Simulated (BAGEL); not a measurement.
# One shape, several levels: CHCl2F (dichlorofluoromethane)

Wanted: a comparison of 6 runs (HF/STO-3G, HF/3-21G, HF/def2-SVP, B3LYP/6-31G*, RI-MP2/6-31G**) of CHCl2F (dichlorofluoromethane). 

Program for the calculation: BAGEL 1.2.2.

3 further runs of the same task are left out: 3 set aside as unsound or not needed.

## 1. The system as given

The species is CHCl2F (5 atoms), meant as a singlet with charge 0. SMILES: `FC(Cl)Cl`. The shape is that of a PBE0-D4/def2-TZVP optimisation.

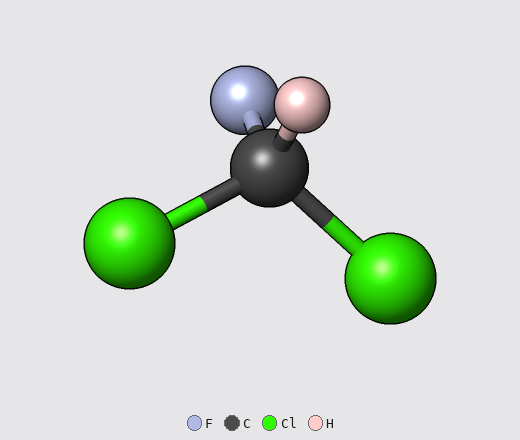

Viewed from a chosen angle; fluorine light blue, carbon dark grey, chlorine green, hydrogen pink.

## 2. A single-point energy at HF/STO-3G (run 1)

Contents of hf.json:

```json
{ "bagel" : [

{
  "title" : "molecule",
  "basis" : "sto-3g",
  "df_basis" : "qzvpp-jkfit",
  "angstrom" : "true",
  "geometry" : [
    { "atom" : "F", "xyz" : [      -0.590600,       0.132500,       1.230400 ] },
    { "atom" : "C", "xyz" : [       0.006400,       0.099400,       0.030700 ] },
    { "atom" : "Cl", "xyz" : [       1.459900,      -0.886800,       0.126900 ] },
    { "atom" : "Cl", "xyz" : [      -1.120400,      -0.525200,      -1.167100 ] },
    { "atom" : "H", "xyz" : [       0.294600,       1.106400,      -0.262500 ] }
  ]
},

{
  "title" : "hf",
  "df" : "false"
},

{
  "title" : "print",
  "file" : "orbitals.molden",
  "orbitals" : "true"
}

]}
```

On the command line:

```bash
$ BAGEL_NUM_THREADS=1 BAGEL hf.json > hf.out
```

Log:

```text
* using 1 threads per process

  ===============================================================
  ===============================================================

  *** Geometry ***

  { "atom" : "F", "xyz" : [     -1.116072,      0.250389,      2.325119 ] },
  { "atom" : "C", "xyz" : [      0.012094,      0.187839,      0.058015 ] },
  { "atom" : "Cl", "xyz" : [      2.758811,     -1.675809,      0.239806 ] },
  { "atom" : "Cl", "xyz" : [     -2.117249,     -0.992484,     -2.205499 ] },
  { "atom" : "H", "xyz" : [      0.556713,      2.090793,     -0.496053 ] },

  Number of auxiliary basis functions:      426

  Since a DF basis is specified, we compute 2- and 3-index integrals:
    o Being stored without compression. Storage requirement is 0.003 GB

  Number of basis functions:       29
  Number of electrons      :       50

    * METHOD: MOLECULE                             0.11

  *** RHF ***

  === Nuclear Repulsion ===
   211.9542605243

      * DIIS with orbital gradients will be used.

  === RHF iteration (sto-3g) ===
      0      -1044.97630477          0.02694354           0.03
      1      -1045.13992826          0.00866107           0.03
      2      -1045.16007775          0.00198027           0.03
      3      -1045.16160777          0.00027273           0.03
      4      -1045.16166492          0.00006605           0.03
      5      -1045.16166851          0.00001202           0.03
      6      -1045.16166862          0.00000242           0.03
      7      -1045.16166862          0.00000053           0.03
      8      -1045.16166862          0.00000015           0.03
      9      -1045.16166862          0.00000003           0.03
     10      -1045.16166862          0.00000001           0.03
     11      -1045.16166862          0.00000000           0.03
    * SCF iteration converged.

    * Permanent dipole moment:
           (   -0.033773,    -0.685663,    -0.124256) a.u.

    * METHOD: HF                                   0.41

    * METHOD: PRINT                                0.00

  ===============================================================
```

Run time: 0.68 s. Hardware: 1 thread of Arm Neoverse V2, shared host; peak memory 0.25 GiB.

## 3. A single-point energy at HF/3-21G (run 2)

Contents of hf.json:

```json
{ "bagel" : [

{
  "title" : "molecule",
  "basis" : "3-21g",
  "df_basis" : "qzvpp-jkfit",
  "geometry" : [
    { "atom" : "F", "xyz" : [ -1.11607225,  0.25038871,  2.32511902 ] },
    { "atom" : "C", "xyz" : [  0.01209425,  0.18783878,  0.05801459 ] },
    { "atom" : "Cl", "xyz" : [  2.75881117, -1.67580913,  0.23980625 ] },
    { "atom" : "Cl", "xyz" : [ -2.11724915, -0.99248416, -2.20549936 ] },
    { "atom" : "H", "xyz" : [  0.55671332,  2.09079298, -0.49605311 ] }
  ]
},
{
  "title" : "hf",
  "df" : false
},
{
  "title" : "print",
  "file" : "orbitals.molden",
  "orbitals" : true
}

]}
```

On the command line:

```bash
$ BAGEL_NUM_THREADS=1 BAGEL hf.json > hf.out
```

Log:

```text
* using 1 threads per process

  ===============================================================
  ===============================================================

  *** Geometry ***

  { "atom" : "F", "xyz" : [     -1.116072,      0.250389,      2.325119 ] },
  { "atom" : "C", "xyz" : [      0.012094,      0.187839,      0.058015 ] },
  { "atom" : "Cl", "xyz" : [      2.758811,     -1.675809,      0.239806 ] },
  { "atom" : "Cl", "xyz" : [     -2.117249,     -0.992484,     -2.205499 ] },
  { "atom" : "H", "xyz" : [      0.556713,      2.090793,     -0.496053 ] },

  Number of auxiliary basis functions:      426

  Since a DF basis is specified, we compute 2- and 3-index integrals:
    o Being stored without compression. Storage requirement is 0.007 GB

  Number of basis functions:       46
  Number of electrons      :       50

    * METHOD: MOLECULE                             0.11

  *** RHF ***

  === Nuclear Repulsion ===
   211.9542606145

      * DIIS with orbital gradients will be used.

  === RHF iteration (3-21g) ===
      0      -1047.51329879          0.04045771           0.04
      1      -1051.37632220          0.02999277           0.04
      2      -1051.66655861          0.00625872           0.04
[... 11 lines of this table left out ...]
     14      -1051.68497679          0.00000001           0.03
    * SCF iteration converged.

    * Permanent dipole moment:
           (   -0.228847,    -0.637379,     0.278225) a.u.

    * METHOD: HF                                   0.58

    * METHOD: PRINT                                0.00

  ===============================================================
```

Wall time 0.86 s (1 thread of Arm Neoverse V2, shared host); peak memory 0.25 GiB.

Runs 3 to 5 aren't shown in full; the table further down has their settings and results.

## 4. Energy and forces at RI-MP2/6-31G(d,p) (density fitting with qzvpp-jkfit, cc-pv5z-ri for correlation, spherical functions) (run 6)

Contents of input.json:

```json
{ "bagel" : [

{
  "title" : "molecule",
  "basis" : "6-31gss.json",
  "df_basis" : "qzvpp-jkfit",
  "angstrom" : "true",
  "geometry" : [
    { "atom" : "F", "xyz" : [   -0.590600,    0.132500,    1.230400 ] },
    { "atom" : "C", "xyz" : [    0.006400,    0.099400,    0.030700 ] },
    { "atom" : "Cl", "xyz" : [    1.459900,   -0.886800,    0.126900 ] },
    { "atom" : "Cl", "xyz" : [   -1.120400,   -0.525200,   -1.167100 ] },
    { "atom" : "H", "xyz" : [    0.294600,    1.106400,   -0.262500 ] }
  ]
},
{
  "title" : "force",
  "method" : [
    { "title" : "mp2", "ncore" : 12, "aux_basis" : "cc-pv5z-ri" }
  ]
}

]}
```

The basis set 6-31G** is read from a file made from the Basis Set Exchange's data (not shown).

On the command line:

```bash
$ BAGEL_NUM_THREADS=1 BAGEL input.json > input.out
```

Log:

```text
* using 1 threads per process

  ===============================================================
  ===============================================================

  *** Geometry ***

[... 31 lines left out ...]
    * SCF iteration converged.
[... 1 line left out ...]
    * Permanent dipole moment:
[... 13 lines left out ...]
      MP2 correlation energy:   -0.5616977124
[... 1 line left out ...]
    * Permanent dipole moment: MP2 unrelaxed
[... 10 lines left out ...]
    * Permanent dipole moment: MP2 relaxed
[... 2 lines left out ...]
  * Nuclear energy gradient

    o Atom   0
        x          0.0067329841
        y         -0.0001074305
        z         -0.0134539536
    o Atom   1
        x         -0.0072214658
        y         -0.0026260884
        z          0.0136617387
    o Atom   2
        x         -0.0022142364
        y          0.0010044897
        z         -0.0009405603
    o Atom   3
        x          0.0022297882
        y          0.0003762834
        z          0.0012869623
    o Atom   4
        x          0.0004729299
        y          0.0013527458
        z         -0.0005541871

    * METHOD: FORCE                                6.70

  ===============================================================
```

Run time: 7.2 s. Hardware: 1 thread of Arm Neoverse V2, shared host; peak memory 0.25 GiB.

## 5. Overview of the runs

```tsv
run	level	integral approximation	Cartesian functions	energy (Eh)	dipole moment (D)	HOMO energy (eV)	LUMO energy (eV)	wall time
1	HF/STO-3G	none	no	-1045.161669	1.77	-11.18	8.10	0.68 s
2	HF/3-21G	none	no	-1051.684977	1.86	-12.78	3.77	0.86 s
3	HF/def2-SVP	none	no	-1056.463084	1.56	-12.45	4.48	3.3 s
4	B3LYP/6-31G* (density fitting with qzvpp-jkfit, spherical functions)	qzvpp-jkfit	no	-1058.913413	1.34	-8.75	-0.43	4.2 s
5	B3LYP/6-31G* (density fitting with qzvpp-jkfit, Cartesian functions)	qzvpp-jkfit	yes	-1058.921970	1.34	-8.75	-0.43	4.5 s
6	RI-MP2/6-31G** (density fitting with qzvpp-jkfit, cc-pv5z-ri for correlation, spherical functions)	qzvpp-jkfit	no	-1057.387333	1.35	–	–	7.2 s
```

## 6. What came out

| quantity | value |
| --- | --- |
| run 6: total energy | -1057.38733 Eh |
| run 6: dipole moment (of the density that the program reports) | 1.35 D |
| run 6: correlation energy (12 core orbitals frozen) | -561.7 mEh |
| run 6: largest force on an atom | 0.806 eV/Å |

**Reading.** The dipole moment (its size) runs from 1.34 D (B3LYP/6-31G*) to 1.86 D (HF/3-21G). The two ends differ in method and basis. Over runs 1, 2, 3, 4, 5 the HOMO–LUMO gap runs from 8.31 eV (B3LYP/6-31G*) to 19.27 eV (HF/STO-3G). In run 1 the basis is minimal, so the values are rough. All runs together took 21 s, the longest 7.2 s.
